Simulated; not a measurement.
# Ba on W(110): change of the work function, part 3 of 4

How does Ba on the hollow site change the work function of W(110) as the layer fills?

Plane-wave DFT, PBE, built-in PAW.

So far, work function, upper face (eV): step 2 (the clean slab) 4.84; step 3 (37 atoms, coverage 0.111 ML, cell 3x3) 2.13.

### 4. The covered slab, k-mesh 6×6×1, coverage 0.25 ML

System of this step: BaW16 (Ba/W(110)). The cell holds 17 atoms: 16 W and 1 Ba. Cell: a = 5.473 Å, b = 5.473 Å, c = 28.272 Å, α = 90.0°, β = 90.0°, γ = 70.5°. Vacuum lies along c.

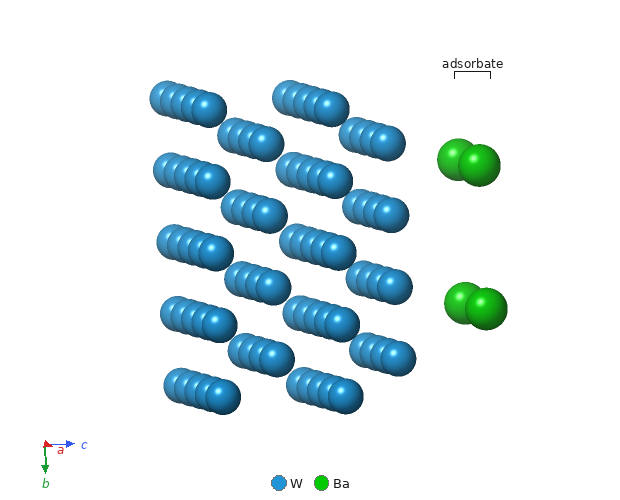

The cell of this step (tungsten blue, barium green). 2×2×1 cells are drawn. Some periodic images of atoms are drawn too.

Another coverage, to see how the dipoles act on each other as their distance changes.

File input.yaml:

```yaml
crystal:
  lattice:
    - [4.468914857, -3.16, 0.0]
    - [4.468914857, 3.16, 0.0]
    - [0.0, 0.0, 28.2724465676]
  atoms:
    - { symbol: W, position: [0.0, 0.0, 0.3183311348] }
    - { symbol: W, position: [0.25, 0.25, 0.3973641758] }
    - { symbol: W, position: [0.0, 0.0, 0.477736961] }
    - { symbol: W, position: [0.25, 0.25, 0.5552742509] }
    - { symbol: W, position: [0.0, 0.5, 0.3183311348] }
    - { symbol: W, position: [0.25, 0.75, 0.3973641758] }
    - { symbol: W, position: [0.0, 0.5, 0.477736961] }
    - { symbol: W, position: [0.25, 0.75, 0.5552742509] }
    - { symbol: W, position: [0.5, 0.0, 0.3183311348] }
    - { symbol: W, position: [0.75, 0.25, 0.3973641758] }
    - { symbol: W, position: [0.5, 0.0, 0.477736961] }
    - { symbol: W, position: [0.75, 0.25, 0.5552742509] }
    - { symbol: W, position: [0.5, 0.5, 0.3183311348] }
    - { symbol: W, position: [0.75, 0.75, 0.3973641758] }
    - { symbol: W, position: [0.5, 0.5, 0.477736961] }
    - { symbol: W, position: [0.75, 0.75, 0.5552742509] }
    - { symbol: Ba, position: [0.42, 0.42, 0.6816688652] }
kpoints:
  mp_grid: { grid: [6, 6, 1] }
hamiltonian:
  xc: pbe
scf:
  occupations: { method: fermi_dirac, width: 0.1 }
  convergence: { dr2_threshold: 1.0e-08 }
efield:
  axis: 3
  dipole_correction: true
  ramp_position: 0.97
  ramp_width: 0.06
relax:
  f_tol: 0.02
  max_steps: 60
  constraints: [{ sites: [0, 1, 4, 5, 8, 9, 12, 13] }]
output:
  dos: { projected: true, e_range: [-8, 4] }
  write_potential: true
  write_density: true
  volumetric_format: npy
  elf: true
```

The run is started by

```bash
dft run input.yaml --threads 4 --pin off --max-ram 16384MiB --backend cpu --events-out ev --progress --plain --runs-dir out
```

Numbers of over 12 decimals in the logs are rounded to 6 here.

Output:

```text
[...]
Crystal: 17 atoms, lattice volume = 798.514 Å³
Basis set: ecut = 420 eV, 15591 PW (Γ), exchange–correlation on 80×80×384 points (8 copies of the dense FFT grid, shifted against one another)
Bands: 141, of which v1, the nominal top of the filled ones, is band 117 counted from 1 (116 counted from 0)
Symmetry: 2 space group operations
[...]
k-points: 13 of 36 (time reversal used)
[...]
SCF iter   1: F=—  HF=-172097.231790 eV  |F-HF|=—  |Δ(HF+E_count)|=         —  Δρ=1.21e-2  dr2=5.06e1  ethr=1.77e-3  p=0.614 e·Å  D=1.39e-1 V/Å  ΔV_dip=-3.94 eV  dr2_dipole=4.34e1  V_vac-E_F(+/−)=1.45/5.38 eV  ⟨swp⟩=14.5  Hψ=11367  notcnv=0
[...]
SCF iter  12: F=-172096.202214 eV  HF=-172096.202214 eV  |F-HF|=9.90e-10  |Δ(HF+E_count)|=   2.02e-8  Δρ=5.31e-7  dr2=8.10e-9  ethr=4.27e-12  p=0.356 e·Å  D=8.07e-2 V/Å  ΔV_dip=-2.28 eV  dr2_dipole=8.08e-12  V_vac-E_F(+/−)=2.61/4.89 eV  ⟨swp⟩=12.9  Hψ=14433  notcnv=0
SCF 1 converged in 12 iterations: F = -172096.202214 eV  dr2 = 8.10e-9
[...]
relax step   1: F+E_penalty+E_count = -172096.20221417 eV  Δ(F+E_penalty+E_count) = +0.000e0 eV  max|allowed force component| = 1.175e0 eV/Å  Δτ_max = 0.0000 Å  (12 SCF iters, accepted)
[...]
SCF iter  11: F=-172096.411384 eV  HF=-172096.411384 eV  |F-HF|=9.02e-10  |Δ(HF+E_count)|=   1.18e-8  Δρ=5.72e-7  dr2=7.21e-9  ethr=4.27e-12  p=0.375 e·Å  D=8.51e-2 V/Å  ΔV_dip=-2.40 eV  dr2_dipole=6.88e-10  V_vac-E_F(+/−)=2.49/4.90 eV  ⟨swp⟩=13.1  Hψ=14920  notcnv=0
SCF 2 converged in 11 iterations: F = -172096.411384 eV  dr2 = 7.21e-9
  Residual-converged pass: ⟨swp⟩=1.1  Hψ=1886  notcnv=0  max |occ|·‖R‖ = 7.0e-9 eV (tolerance 1.0e-8 eV)  dr2=7.21e-9  dr2_onsite=6.61e-11  max |Δocc| = 4.7e-12
[...]
relax step   2: F+E_penalty+E_count = -172096.41138438 eV  Δ(F+E_penalty+E_count) = -2.092e-1 eV  max|allowed force component| = 1.143e0 eV/Å  Δτ_max = 0.1922 Å  (11 SCF iters, accepted)
SCF iter   1: F=—  HF=-172096.690795 eV  |F-HF|=—  |Δ(HF+E_count)|=         —  Δρ=3.12e-3  dr2=8.09e-1  ethr=8.82e-4  p=0.375 e·Å  D=8.51e-2 V/Å  ΔV_dip=-2.40 eV  dr2_dipole=6.29e-2  V_vac-E_F(+/−)=2.52/4.92 eV  ⟨swp⟩=6.2  Hψ=4848  notcnv=0
[...]
SCF iter  11: F=-172096.650361 eV  HF=-172096.650361 eV  |F-HF|=3.78e-10  |Δ(HF+E_count)|=   4.45e-9  Δρ=3.13e-7  dr2=3.15e-9  ethr=4.27e-12  p=0.403 e·Å  D=9.12e-2 V/Å  ΔV_dip=-2.58 eV  dr2_dipole=1.18e-10  V_vac-E_F(+/−)=2.32/4.90 eV  ⟨swp⟩=10.2  Hψ=11905  notcnv=0
SCF 3 converged in 11 iterations: F = -172096.650361 eV  dr2 = 3.15e-9
relax step   3: F+E_penalty+E_count = -172096.65036074 eV  Δ(F+E_penalty+E_count) = -2.390e-1 eV  max|allowed force component| = 8.725e-1 eV/Å  Δτ_max = 0.1951 Å  (11 SCF iters, accepted)
[...]
relax step   4: F+E_penalty+E_count = -172096.78461411 eV  Δ(F+E_penalty+E_count) = -1.343e-1 eV  max|allowed force component| = 3.540e-1 eV/Å  Δτ_max = 0.1996 Å  (10 SCF iters, accepted)
[...]
relax step   5: F+E_penalty+E_count = -172096.82466190 eV  Δ(F+E_penalty+E_count) = -4.005e-2 eV  max|allowed force component| = 8.402e-2 eV/Å  Δτ_max = 0.2000 Å  (10 SCF iters, accepted)
[...]
relax step   6: F+E_penalty+E_count = -172096.84007809 eV  Δ(F+E_penalty+E_count) = -1.542e-2 eV  max|allowed force component| = 8.019e-2 eV/Å  Δτ_max = 0.2000 Å  (10 SCF iters, accepted)
[...]
relax step   7: F+E_penalty+E_count = -172096.85028206 eV  Δ(F+E_penalty+E_count) = -1.020e-2 eV  max|allowed force component| = 4.921e-2 eV/Å  Δτ_max = 0.1943 Å  (10 SCF iters, accepted)
[...]
relax step   8: F+E_penalty+E_count = -172096.85316365 eV  Δ(F+E_penalty+E_count) = -2.882e-3 eV  max|allowed force component| = 4.471e-2 eV/Å  Δτ_max = 0.1935 Å  (10 SCF iters, accepted)
[...]
relax step   9: F+E_penalty+E_count = -172096.85051370 eV  Δ(F+E_penalty+E_count) = +2.650e-3 eV  max|allowed force component| = 1.052e-1 eV/Å  Δτ_max = 0.0301 Å  (9 SCF iters, rejected (line search))
SCF iter   1: F=—  HF=-172096.853803 eV  |F-HF|=—  |Δ(HF+E_count)|=         —  Δρ=1.10e-3  dr2=9.28e-3  ethr=3.56e-5  p=0.448 e·Å  D=1.01e-1 V/Å  ΔV_dip=-2.87 eV  dr2_dipole=1.33e-3  V_vac-E_F(+/−)=2.03/4.90 eV  ⟨swp⟩=3.3  Hψ=3404  notcnv=0
[...]
SCF iter   9: F=-172096.853570 eV  HF=-172096.853570 eV  |F-HF|=1.51e-9  |Δ(HF+E_count)|=   3.17e-9  Δρ=2.77e-7  dr2=1.91e-9  ethr=4.27e-12  p=0.448 e·Å  D=1.01e-1 V/Å  ΔV_dip=-2.87 eV  dr2_dipole=9.47e-10  V_vac-E_F(+/−)=2.03/4.90 eV  ⟨swp⟩=12.0  Hψ=14604  notcnv=0
SCF 10 converged in 9 iterations: F = -172096.853570 eV  dr2 = 1.91e-9
relax step  10: F+E_penalty+E_count = -172096.85356981 eV  Δ(F+E_penalty+E_count) = -4.062e-4 eV  max|allowed force component| = 5.167e-3 eV/Å  Δτ_max = 0.0131 Å  (9 SCF iters, accepted)
[...]
SCF converged after 9 iterations
Free energy (F): -172096.853570 eV
[...]
Internal energy: -172096.428796 eV  (E = F + TS)
E sigma→0 (E₀):  -172096.641183 eV
Entropy (-TS):   -0.424774 eV (-24.987 meV/atom)
Fermi energy:    5.625802 eV
Dipole field:    D = 0.101444 V/Å  (p = 0.447660 e·Å, saw-weighted, corrected)
Work function:   Φ+ = 2.0301 eV   Φ− = 4.8982 eV
[...]
--- Forces (eV/Å), atoms counted from 1 ---
  atom   1  W      0.00002219     0.00000000     0.38837886
  atom   2  W     -0.00914235     0.00000000    -0.30759808
  atom   3  W     -0.00067477    -0.00000000    -0.00181271
  atom   4  W      0.00254117     0.00000000     0.00516679
  atom   5  W     -0.00004271     0.00000255     0.33747121
  atom   6  W      0.00130070    -0.04566467    -0.41713025
  atom   7  W     -0.00146954    -0.00101797    -0.00126261
  atom   8  W     -0.00011807     0.00023926    -0.00000630
  atom   9  W     -0.00004271    -0.00000255     0.33747121
  atom  10  W      0.00130070     0.04566467    -0.41713025
  atom  11  W     -0.00146954     0.00101797    -0.00126261
  atom  12  W     -0.00011807    -0.00023926    -0.00000630
  atom  13  W     -0.00010178     0.00000000     0.38549564
  atom  14  W      0.01162038    -0.00000000    -0.30810401
  atom  15  W      0.00012327     0.00000000     0.00257180
  atom  16  W     -0.00181520    -0.00000000    -0.00160512
  atom  17  Ba    -0.00191439     0.00000000    -0.00063648
  max |Σ_I F_I| component: 7.99e-7 eV/Å
--- Band table (eV; the first three rows and the last of 13) ---
  k-point 0: bands = [... 113 lower, 5.9692, 5.9705, 6.1637, 6.3253, 6.3268, 6.5077, 6.5925, 6.6710, ... 20 higher]
  k-point 1: bands = [... 113 lower, 5.5316, 5.7706, 5.8551, 5.9000, 6.1118, 6.4349, 6.5123, 6.7153, ... 20 higher]
  k-point 2: bands = [... 113 lower, 5.0730, 5.1502, 5.3467, 5.5808, 5.7841, 5.8696, 6.0831, 6.2830, ... 20 higher]
  k-point 12: bands = [... 113 lower, 4.8737, 4.8822, 4.8951, 5.1048, 5.1191, 5.2304, 5.2371, 5.6879, ... 20 higher]
--- Relaxed structure (10 steps of the walk, 9 accepted, 0 SCFs on fresh bases) ---
  F+E_penalty+E_count = -172096.85356981 eV   max|allowed force component| = 5.167e-3 eV/Å
  atoms:
    - { symbol: W, position: [0.0, 0.0, 0.318331] }
    - { symbol: W, position: [0.25, 0.25, 0.397364] }
    - { symbol: W, position: [4.4426984460920815e-5, 4.4426984460920815e-5, 0.477546] }
    - { symbol: W, position: [0.252736, 0.252736, 0.556475] }
    - { symbol: W, position: [-5.551115123125783e-17, 0.5, 0.318331] }
    - { symbol: W, position: [0.250000, 0.75, 0.397364] }
    - { symbol: W, position: [4.300506207938204e-5, 0.500048, 0.477387] }
    - { symbol: W, position: [0.244924, 0.755198, 0.555228] }
    - { symbol: W, position: [0.5, -5.551115123125783e-17, 0.318331] }
    - { symbol: W, position: [0.75, 0.250000, 0.397364] }
    - { symbol: W, position: [0.500048, 4.300506207938204e-5, 0.477387] }
    - { symbol: W, position: [0.755198, 0.244924, 0.555228] }
    - { symbol: W, position: [0.5, 0.5, 0.318331] }
    - { symbol: W, position: [0.75, 0.75, 0.397364] }
    - { symbol: W, position: [0.500042, 0.500042, 0.477544] }
    - { symbol: W, position: [0.747391, 0.747391, 0.556480] }
    - { symbol: Ba, position: [0.500851, 0.500851, 0.656013] }
```

Elapsed: 7.2 min, on 4 threads of Arm Neoverse V2, shared host; peak memory 3.1 GiB; 28 min of CPU time.

The steps of the relaxation:

```
step  energy less that of the first step (eV)  largest force component (eV/Å)
   1                                   0.0000                          1.1747
   2                                  -0.2092                          1.1434
   3                                  -0.4481                          0.8725
   4                                  -0.5824                          0.3540
   5                                  -0.6224                          0.0840
   6                                  -0.6379                          0.0802
   7                                  -0.6481                          0.0492
   8                                  -0.6510                          0.0447
   9                                  -0.6483                          0.1052
  10                                  -0.6514                          0.0052
```

Relaxation step 9 was tried and not accepted.

Forces are held to the 2 operations that the run works with; a distortion that breaks them can't arise in this run.

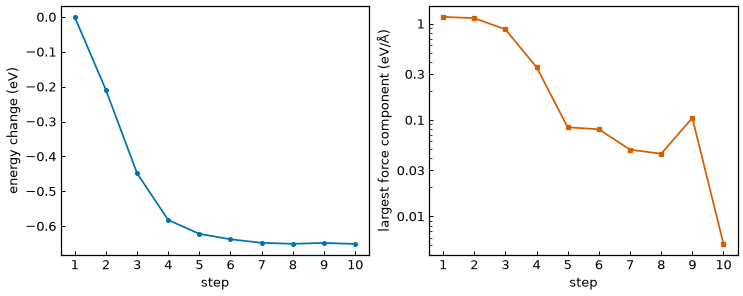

Energy and largest force along the relaxation.

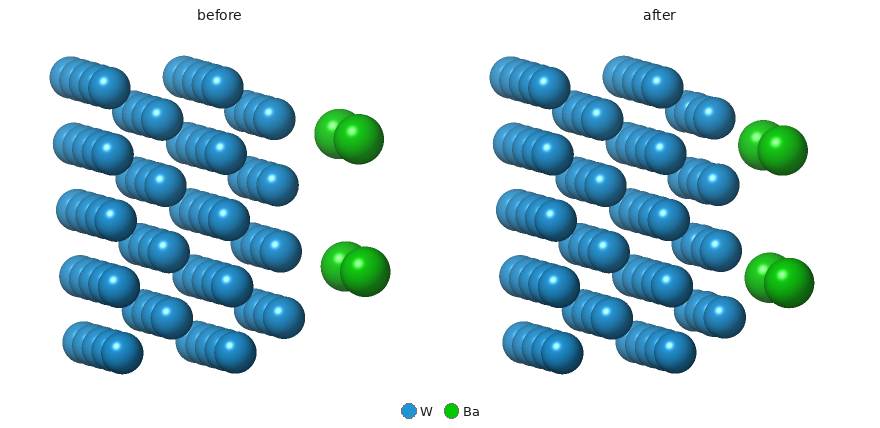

The structure before and after the relaxation, drawn at the same scale.

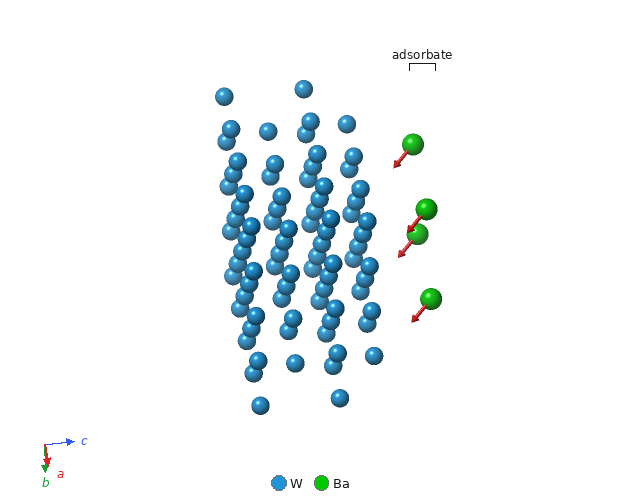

Displacements in the relaxation, exaggerated; the longest in the cell stands for 1.02 Å. 2×2×1 cells are drawn. Some periodic images of atoms are drawn too.

The atoms that moved most (Å):

```
atom      dx      dy      dz  length
Ba17   0.723   0.000  -0.725   1.024
  W4   0.024   0.000   0.034   0.042
 W16  -0.023   0.000   0.034   0.041
  W8   0.001   0.032  -0.001   0.032
 W12   0.001  -0.032  -0.001   0.032
  W7   0.000   0.000  -0.010   0.010
 W11   0.000   0.000  -0.010   0.010
 W15   0.000   0.000  -0.005   0.005
```

The relaxed structure:

```xyz
17
Lattice="4.4689 -3.1600 0.0000 4.4689 3.1600 0.0000 0.0000 0.0000 28.2724" Properties=species:S:1:pos:R:3
W     0.0000    0.0000    9.0000
W     2.2345    0.0000   11.2345
W     0.0004    0.0000   13.5014
W     2.2589    0.0000   15.7329
W     2.2345    1.5800    9.0000
W     4.4689    1.5800   11.2345
W     2.2349    1.5800   13.4969
W     4.4695    1.6125   15.6977
W     2.2345   -1.5800    9.0000
W     4.4689   -1.5800   11.2345
W     2.2349   -1.5800   13.4969
W     4.4695   -1.6125   15.6977
W     4.4689    0.0000    9.0000
W     6.7034    0.0000   11.2345
W     4.4693    0.0000   13.5014
W     6.6801    0.0000   15.7330
Ba    4.4765    0.0000   18.5471
```

This step gave:

```
energy at zero smearing        : -172096.6412 eV
work function, upper face      : 2.030 eV
work function, lower face      : 4.898 eV
dipole along the normal        : 0.4477 e·Å
step between the vacuum levels : -2.868 eV
```

Running mean over 2.234 Å of the planar mean; the ramp of the sawtooth is left out. Electron's electrostatic potential energy less the Fermi level against z:

```
z (Å)  electron's electrostatic potential energy less the Fermi level (eV)
    4                                                                 4.90
    6                                                                 4.75
    8                                                                -5.75
   10                                                                -12.6
   12                                                                -12.5
   14                                                                -12.7
   16                                                                -11.6
   18                                                                -1.52
   20                                                              -0.0219
   22                                                                 1.91
   24                                                                 2.02
```

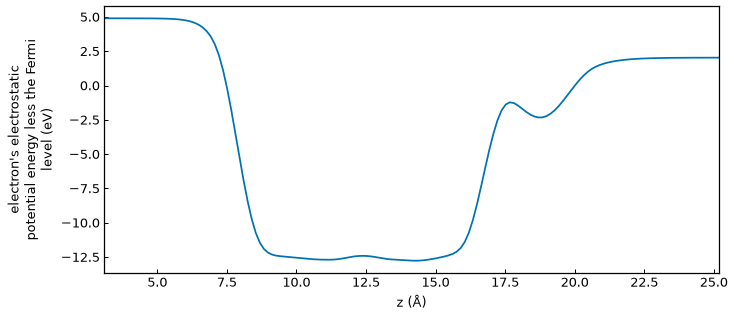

Electron's electrostatic potential energy less the Fermi level against z.

[end of part 3 of 4]

[Logs are printed without paths, hosts, clocks, repeated set-up lines and the standing remarks that a program may print on its own settings, such as how far it seeks lower states.]

[Hosts, paths, dates, database ids (printed as entryN), source tags and the programs' standing remarks are cut or masked in the printed files.]

[Maps of the electrostatic potential energy from the program leave out the sawtooth potential of an applied field or a dipole correction, so their vacuum need not be flat; planar profiles and work functions include it.]
